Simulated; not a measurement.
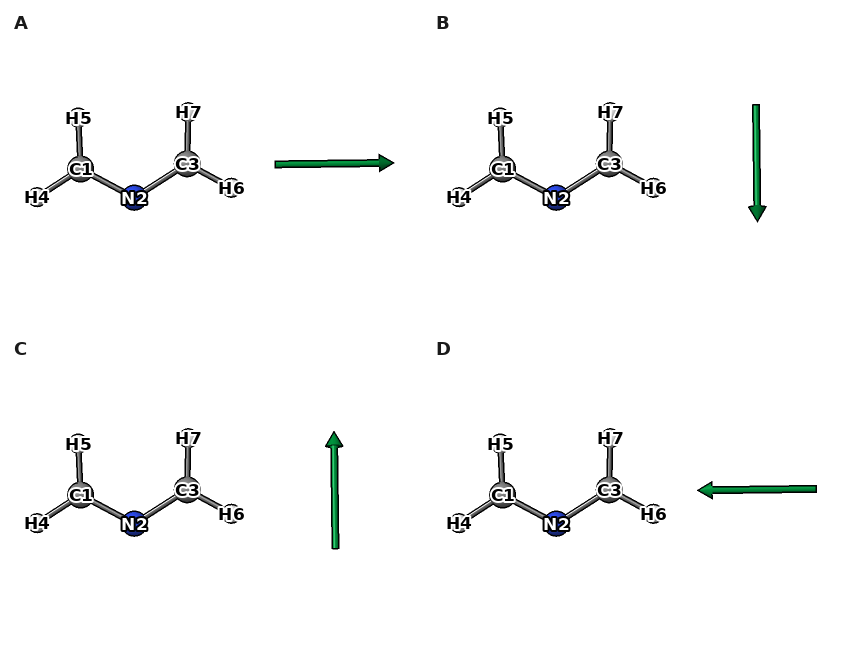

The same molecule four times, each with an arrow. Charge 0, doublet. Computed geometry: PBE0-D4/def2-TZVP optimisation. No frequency run is at hand to confirm it as a minimum. Method: UKS PBE0-D4/def2-TZVP.

> Which arrow points along the dipole moment, from the negative to the positive end?

C. The dipole moment is 1.48 D; it points from the side of N2, H4, H6 to the side of H5, H7 (the outermost atoms at the two ends).

Cost: the PBE0-D4/def2-TZVP run behind this (7 atoms in its input) needed 13 s on 2 threads of Arm Neoverse V2. The host was shared with other jobs. The program was a development build.
